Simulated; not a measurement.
**C₄H₁₂Si: geometry relaxation (part 1 of 2)**

C₄H₁₂Si (molecule in a box, 17 atoms in the cell), computed with DFT PBE, scalar-relativistic, plane waves, PAW, no spin polarisation.

It belongs to a series of runs on one base structure; here: gas reference in a box. Figures and captions count atoms from 1; the log counts them from 0 in places.

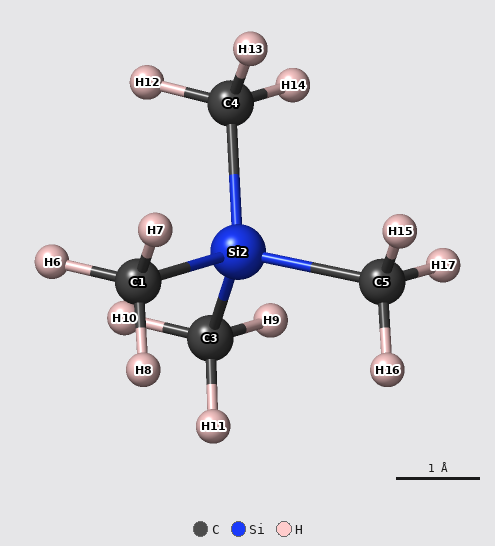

**Figure 1.** The structure as given in the input (ball-and-stick view of the molecule without its box, seen at a tilt; atoms are numbered from 1 in the order of the input).

## Input
```yaml
crystal:
  lattice:
    - [15.7141093338, 0.0, 0.0]
    - [0.0, 15.6604536076, 0.0]
    - [0.0, 0.0, 15.3670731122]
  atoms:
    - { symbol: C, position: [0.4687781784, 0.4167781726, 0.410148806] }
    - { symbol: Si, position: [0.4941424098, 0.4932688493, 0.4987735742] }
    - { symbol: C, position: [0.495158864, 0.6038716533, 0.4579391718] }
    - { symbol: C, position: [0.4145437583, 0.4833455825, 0.5879888152] }
    - { symbol: C, position: [0.6026002492, 0.4666811736, 0.5442694845] }
    - { symbol: H, position: [0.402870832, 0.4324061026, 0.3842304998] }
    - { symbol: H, position: [0.4682395733, 0.3512031093, 0.4350830348] }
    - { symbol: H, position: [0.5161025769, 0.4238876257, 0.3579081039] }
    - { symbol: H, position: [0.5107174046, 0.6487968907, 0.5110242319] }
    - { symbol: H, position: [0.4292730452, 0.6194875271, 0.4323736529] }
    - { symbol: H, position: [0.5412318339, 0.6102016012, 0.4043616628] }
    - { symbol: H, position: [0.3500039285, 0.4973147419, 0.5635865555] }
    - { symbol: H, position: [0.4144727703, 0.4162076083, 0.6156718937] }
    - { symbol: H, position: [0.4312906036, 0.5271951105, 0.6420918961] }
    - { symbol: H, position: [0.6027646073, 0.4016571998, 0.5688391121] }
    - { symbol: H, position: [0.6499960715, 0.4731785257, 0.4919538866] }
    - { symbol: H, position: [0.6189515462, 0.5122305112, 0.5970780138] }
  symmetry: { detect: false }
basis:
  ecutwfc: 420
kpoints:
  mp_grid: { grid: [1, 1, 1] }
hamiltonian:
  xc: pbe
scf:
  occupations: { method: gaussian, width: 0.005 }
output:
  forces: true
  eigenvalues: true
relax:
  adjacent_minimum: "off"
  f_tol: 0.01
  max_steps: 120
```

Run as:
```bash
dft run input.yaml --threads 4 --pin off --max-ram 11264MiB --backend cpu --events-out ev --progress --plain --runs-dir out
```

## What the program printed
```
Engine: dft, aarch64-unknown-linux-gnu
Pseudopotentials: kind: paw
Pseudopotential: C, paw, valence charge 4, recommended cutoff 420 eV (normal), C.paw
Pseudopotential: Si, paw, valence charge 4, recommended cutoff 420 eV (normal), Si.paw
Pseudopotential: H, paw, valence charge 1, recommended cutoff 420 eV (normal), H.paw
Functional definition: PBE
  parameter kappa = 0.804
  parameter beta = 0.06672455060314922
  exchange = pbe_x(kappa = kappa, mu = beta*pi^2/3)
  correlation = pbe_c(beta = beta)
Crystal: 17 atoms, lattice volume = 3781.684 Å³
Basis set: ecut = 420 eV, 73867 PW (Γ), exchange–correlation on 216×216×216 points (8 copies of the dense FFT grid, shifted against one another)
Bands: 33, of which v1, the nominal top of the filled ones, is band 16 counted from 1 (15 counted from 0)
Symmetry: 1 space group operations
k-points: 1
Non-local potential: C, projectors of the file, l = 0: 2, l = 1: 2, l = 2: 1
Non-local potential: Si, projectors of the file, l = 0: 2, l = 1: 2, l = 2: 2
Non-local potential: H, projectors of the file, l = 0: 2, l = 1: 1
PAW form: soft (Blöchl's): semilocal exchange-correlation on the pseudo side does not see the compensation charge
PAW one-centre angular grid: C, 110 points (default); XC on 64 Gauss nodes
PAW one-centre angular grid: Si, 110 points (default); XC on 64 Gauss nodes
PAW one-centre angular grid: H, 110 points (default); XC on 64 Gauss nodes
Initial density: superposition of atomic densities (neutral atoms: chi_scale 0, normalization atom), corrected by the library's trained network
Initial wavefunctions: pseudopotential atomic-orbital guess
Functional: x = pbe(κ = 0.804, μ = 0.2195149727645171), c = pbe(β = 0.06672455060314922)
SCF iter   1: F=—  HF=-1833.733891 eV  |F-HF|=—  |Δ(HF+E_count)|=         —  Δρ=6.23e-4  dr2=5.05e-2  ethr=1.77e-3  ⟨swp⟩=11.0  Hψ=281  notcnv=0  defer=5
preconditioner: auto → Resta (q_TF=auto, 1.232 Å⁻¹)  ε∞=1.1  [insulator: Δε(μ)=6.031 eV  Ē_g=9.576 eV  σ=0.005 eV  W_gap=1.00  n_scr=122 (ndim 8)  ℏωp=3.0 eV  f_vac=0.874  D(μ)=0.00/eV (n_scr^D=0)  ε∞_Penn≈1.1  vacuum switching on, ρ_ref=6.7e-3 e/Å³]
SCF iter   2: F=—  HF=-1833.742843 eV  |F-HF|=—  |Δ(HF+E_count)|=   8.95e-3  Δρ=3.10e-4  dr2=9.76e-3  ethr=1.58e-4  ⟨swp⟩=4.0  Hψ=63  notcnv=0  defer=13
SCF iter   3: F=—  HF=-1833.753055 eV  |F-HF|=—  |Δ(HF+E_count)|=   1.02e-2  Δρ=1.41e-4  dr2=1.09e-3  ethr=3.05e-5  ⟨swp⟩=5.0  Hψ=48  notcnv=0  defer=13
SCF iter   4: F=—  HF=-1833.754278 eV  |F-HF|=—  |Δ(HF+E_count)|=   1.22e-3  Δρ=2.89e-5  dr2=3.98e-5  ethr=3.40e-6  ⟨swp⟩=6.0  Hψ=67  notcnv=0  defer=13
SCF iter   5: F=—  HF=-1833.754338 eV  |F-HF|=—  |Δ(HF+E_count)|=   6.04e-5  Δρ=1.13e-5  dr2=7.02e-6  ethr=1.24e-7  ⟨swp⟩=4.0  Hψ=59  notcnv=0  defer=13
iter 6 did not close the SCF: its close was put off until two iterations running show no level that it waits for move by more than its bar (scf_convergence_deferred on its scf_iter line)
SCF iter   6: F=-1833.754338 eV  HF=-1833.754338 eV  |F-HF|=2.45e-7  |Δ(HF+E_count)|=   3.62e-7  Δρ=2.84e-6  dr2=3.12e-7  ethr=7.81e-9  ⟨swp⟩=22.0  Hψ=399  notcnv=0
iter 7 did not close the SCF: its close was put off until two iterations running show no level that it waits for move by more than its bar (scf_convergence_deferred on its scf_iter line)
SCF iter   7: F=-1833.754338 eV  HF=-1833.754338 eV  |F-HF|=2.25e-7  |Δ(HF+E_count)|=   4.30e-7  Δρ=1.97e-6  dr2=3.20e-7  ethr=9.75e-10  ⟨swp⟩=9.0  Hψ=208  notcnv=0
SCF iter   8: F=-1833.754338 eV  HF=-1833.754338 eV  |F-HF|=2.17e-8  |Δ(HF+E_count)|=   8.91e-8  Δρ=4.07e-7  dr2=1.15e-8  ethr=9.75e-10  ⟨swp⟩=6.0  Hψ=145  notcnv=0
SCF 1 converged in 8 iterations: F = -1833.754338 eV  dr2 = 1.15e-8
  greatest PAW one-centre occupation: 0.652 electrons in one spin orbital (limit 2), on the C atom at site 4 (counted from 0), in its partial waves of l = 0
relax step   1: F+E_penalty+E_count = -1833.75433806 eV  Δ(F+E_penalty+E_count) = +0.000e0 eV  max|allowed force component| = 1.022e0 eV/Å  Δτ_max = 0.0000 Å  (8 SCF iters, dr2 threshold 2.50e-6 eV, accepted)
Initial density: handed on by an earlier stage of this run
Initial wavefunctions: those handed on with the density
iter 1 solved again at ethr=2.54e-4 eV; its pass at ethr=3.10e-3 eV (dr2=8.12e-2 eV) is discarded
SCF iter   1: F=—  HF=-1833.903624 eV  |F-HF|=—  |Δ(HF+E_count)|=         —  Δρ=1.77e-3  dr2=8.38e-2  ethr=2.54e-4  ⟨swp⟩=1.0  Hψ=117  notcnv=0  defer=10
preconditioner: auto → Resta (q_TF=auto, 1.232 Å⁻¹)  ε∞=1.1  [insulator: Δε(μ)=6.122 eV  Ē_g=11.424 eV  σ=0.005 eV  W_gap=1.00  n_scr=122 (ndim 8)  ℏωp=3.4 eV  f_vac=0.918  D(μ)=0.00/eV (n_scr^D=0)  ε∞_Penn≈1.1  vacuum switching on, ρ_ref=9.5e-3 e/Å³]
SCF iter   2: F=—  HF=-1833.883659 eV  |F-HF|=—  |Δ(HF+E_count)|=   2.00e-2  Δρ=7.02e-4  dr2=8.38e-3  ethr=2.54e-4  ⟨swp⟩=2.0  Hψ=39  notcnv=0  defer=10
SCF iter   3: F=—  HF=-1833.883980 eV  |F-HF|=—  |Δ(HF+E_count)|=   3.21e-4  Δρ=3.18e-4  dr2=1.41e-3  ethr=2.62e-5  ⟨swp⟩=3.0  Hψ=53  notcnv=0  defer=10
SCF iter   4: F=—  HF=-1833.884379 eV  |F-HF|=—  |Δ(HF+E_count)|=   3.99e-4  Δρ=7.17e-5  dr2=1.66e-4  ethr=4.41e-6  ⟨swp⟩=5.0  Hψ=60  notcnv=0  defer=10
SCF iter   5: F=-1833.884356 eV  HF=-1833.884358 eV  |F-HF|=1.20e-6  |Δ(HF+E_count)|=   2.13e-5  Δρ=1.79e-5  dr2=8.27e-6  ethr=2.04e-7  ⟨swp⟩=17.0  Hψ=305  notcnv=0
SCF 2 converged in 5 iterations: F = -1833.884356 eV  dr2 = 8.27e-6
  greatest PAW one-centre occupation: 0.652 electrons in one spin orbital (limit 2), on the C atom at site 2 (counted from 0), in its partial waves of l = 0
relax step   2: F+E_penalty+E_count = -1833.88435641 eV  Δ(F+E_penalty+E_count) = -1.300e-1 eV  max|allowed force component| = 4.027e-1 eV/Å  Δτ_max = 0.0549 Å  (5 SCF iters, dr2 threshold 6.52e-5 eV, accepted)
SCF iter   1: F=—  HF=-1833.904206 eV  |F-HF|=—  |Δ(HF+E_count)|=         —  Δρ=7.83e-4  dr2=1.73e-2  ethr=3.39e-4  ⟨swp⟩=3.0  Hψ=76  notcnv=0  defer=10
preconditioner: auto → Resta (q_TF=auto, 1.232 Å⁻¹)  ε∞=1.1  [insulator: Δε(μ)=6.214 eV  Ē_g=11.431 eV  σ=0.005 eV  W_gap=1.00  n_scr=122 (ndim 8)  ℏωp=3.4 eV  f_vac=0.919  D(μ)=0.00/eV (n_scr^D=0)  ε∞_Penn≈1.1  vacuum switching on, ρ_ref=9.5e-3 e/Å³]
SCF iter   2: F=—  HF=-1833.898994 eV  |F-HF|=—  |Δ(HF+E_count)|=   5.21e-3  Δρ=2.85e-4  dr2=1.32e-3  ethr=5.41e-5  ⟨swp⟩=3.0  Hψ=60  notcnv=0  defer=10
SCF iter   3: F=—  HF=-1833.899084 eV  |F-HF|=—  |Δ(HF+E_count)|=   9.00e-5  Δρ=1.14e-4  dr2=1.85e-4  ethr=4.12e-6  ⟨swp⟩=3.0  Hψ=44  notcnv=0  defer=10
SCF iter   4: F=—  HF=-1833.899126 eV  |F-HF|=—  |Δ(HF+E_count)|=   4.23e-5  Δρ=2.55e-5  dr2=1.39e-5  ethr=5.78e-7  ⟨swp⟩=5.0  Hψ=53  notcnv=0  defer=10
SCF iter   5: F=-1833.899128 eV  HF=-1833.899129 eV  |F-HF|=1.29e-6  |Δ(HF+E_count)|=   2.98e-6  Δρ=7.74e-6  dr2=2.39e-6  ethr=3.17e-8  ⟨swp⟩=17.0  Hψ=265  notcnv=0
SCF 3 converged in 5 iterations: F = -1833.899128 eV  dr2 = 2.39e-6
  greatest PAW one-centre occupation: 0.652 electrons in one spin orbital (limit 2), on the C atom at site 3 (counted from 0), in its partial waves of l = 0
relax step   3: F+E_penalty+E_count = -1833.89912793 eV  Δ(F+E_penalty+E_count) = -1.477e-2 eV  max|allowed force component| = 3.964e-2 eV/Å  Δτ_max = 0.0235 Å  (5 SCF iters, dr2 threshold 1.01e-5 eV, accepted)
SCF iter   1: F=—  HF=-1833.899157 eV  |F-HF|=—  |Δ(HF+E_count)|=         —  Δρ=7.58e-5  dr2=1.10e-4  ethr=8.36e-6  ⟨swp⟩=3.0  Hψ=79  notcnv=0  defer=10
preconditioner: auto → Resta (q_TF=auto, 1.232 Å⁻¹)  ε∞=1.1  [insulator: Δε(μ)=6.262 eV  Ē_g=11.455 eV  σ=0.005 eV  W_gap=1.00  n_scr=122 (ndim 8)  ℏωp=3.4 eV  f_vac=0.919  D(μ)=0.00/eV (n_scr^D=0)  ε∞_Penn≈1.1  vacuum switching on, ρ_ref=9.5e-3 e/Å³]
SCF iter   2: F=—  HF=-1833.899147 eV  |F-HF|=—  |Δ(HF+E_count)|=   9.82e-6  Δρ=3.40e-5  dr2=1.54e-5  ethr=3.44e-7  ⟨swp⟩=2.0  Hψ=60  notcnv=0  defer=10
SCF iter   3: F=—  HF=-1833.899255 eV  |F-HF|=—  |Δ(HF+E_count)|=   1.09e-4  Δρ=9.91e-6  dr2=2.07e-6  ethr=4.80e-8  ⟨swp⟩=3.0  Hψ=46  notcnv=0  defer=10
SCF iter   4: F=—  HF=-1833.899256 eV  |F-HF|=—  |Δ(HF+E_count)|=   6.56e-7  Δρ=2.16e-6  dr2=1.36e-7  ethr=6.46e-9  ⟨swp⟩=2.0  Hψ=44  notcnv=0  defer=10
iter 5 did not close the SCF: its close was put off until two iterations running show no level that it waits for move by more than its bar (scf_convergence_deferred on its scf_iter line)
SCF iter   5: F=-1833.899256 eV  HF=-1833.899256 eV  |F-HF|=3.50e-9  |Δ(HF+E_count)|=   9.95e-8  Δρ=4.79e-7  dr2=7.86e-9  ethr=3.13e-10  ⟨swp⟩=13.0  Hψ=210  notcnv=0
iter 6 did not close the SCF: its close was put off until two iterations running show no level that it waits for move by more than its bar (scf_convergence_deferred on its scf_iter line)
SCF iter   6: F=-1833.899256 eV  HF=-1833.899256 eV  |F-HF|=4.65e-10  |Δ(HF+E_count)|=   5.47e-9  Δρ=1.51e-7  dr2=5.91e-10  ethr=2.46e-11  ⟨swp⟩=6.0  Hψ=128  notcnv=0
SCF iter   7: F=-1833.899256 eV  HF=-1833.899256 eV  |F-HF|=9.09e-13  |Δ(HF+E_count)|=  5.07e-10  Δρ=2.39e-8  dr2=2.30e-11  ethr=1.85e-12  ⟨swp⟩=1.0  Hψ=77  notcnv=0
SCF 4 converged in 7 iterations: F = -1833.899256 eV  dr2 = 2.30e-11
relax step   4: F+E_penalty+E_count = -1833.89925617 eV  Δ(F+E_penalty+E_count) = -1.282e-4 eV  max|allowed force component| = 3.807e-3 eV/Å  Δτ_max = 0.0034 Å  (7 SCF iters, accepted)
```

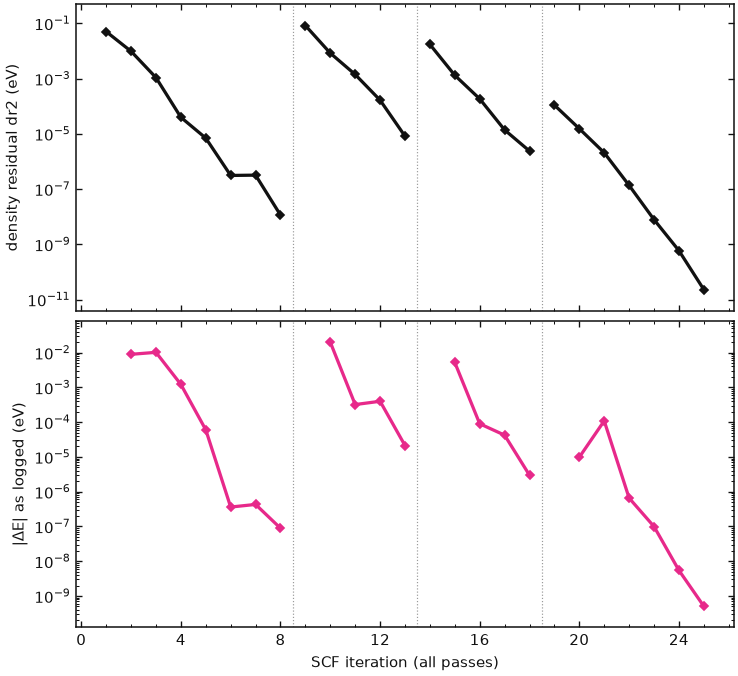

**Figure 2.** Convergence of the self-consistent field: density residual dr2 and size of the energy change against the SCF iteration. The dotted lines part the SCF passes of the relaxation: geometry steps, rejected trials and re-solves on a re-selected basis. The passes take 8, 5, 5 and 7 iterations.

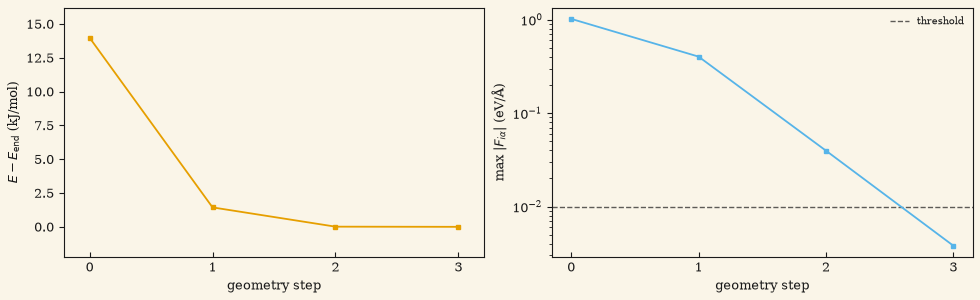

**Figure 3.** Progress of the relaxation, step by step (the first geometry is step 0 here and step 1 in the log).

Run time: the PBE relaxation behind this (17 atoms in its input) needed 23 s of wall time on 4 threads of Arm Neoverse V1. The host was shared, so the time is rough. The program was a development build.
